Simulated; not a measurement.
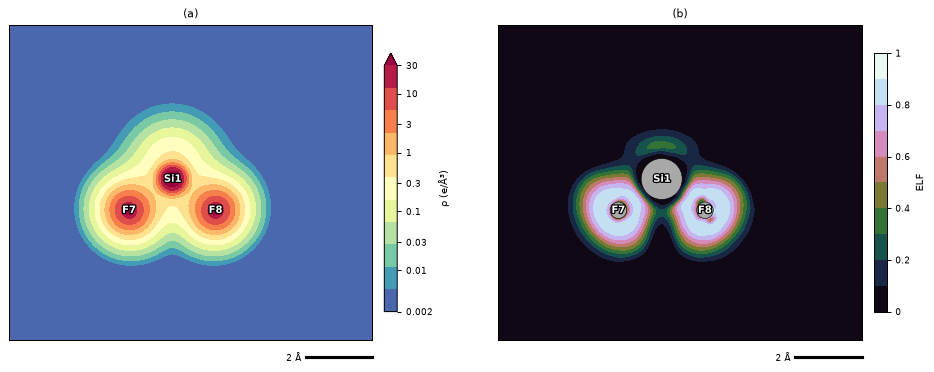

The picture shows: F3HSi···SiH4. (a) electron density; (b) ELF on the plane of atoms F7, Si1 and F8. Grey discs cover the atomic cores in the ELF map.

Computed with RKS PBE/def2-SVP.

```
atom    x (Å)    y (Å)    z (Å)
  Si  -0.5530   0.4452  -0.9143
  Si  -0.1055  -0.4072   3.3436
   H  -0.4392  -0.9778   4.6940
   H   1.3562  -0.6086   3.0660
   H  -0.4257   1.0608   3.3382
   F   0.4286   0.7867   0.3272
   F   0.3651   0.1944  -2.2176
   F  -1.3287  -0.9297  -0.5733
   H  -1.5076   1.5499  -1.1438
   H  -0.9228  -1.1036   2.2936
```

What do the fields say about this system?

Answer. The section cuts through Si and F sites.
Si–F (1.61 Å): the density is about 1 e/Å³ at the midpoint; the ELF peaks at about 0.85 in the valence shell of F, 0.6 Å from its nucleus, and is about 0.50 at the midpoint.
The ELF also peaks beside F8 and F7, away from the bonds: lone-pair regions.

Run time: the PBE/def2-SVP relaxation behind this (10 atoms in its input) took 59 s on 2 threads of Arm Neoverse V1, with a peak memory of 0.14 GiB. The host was shared with other jobs. The program was a development build.
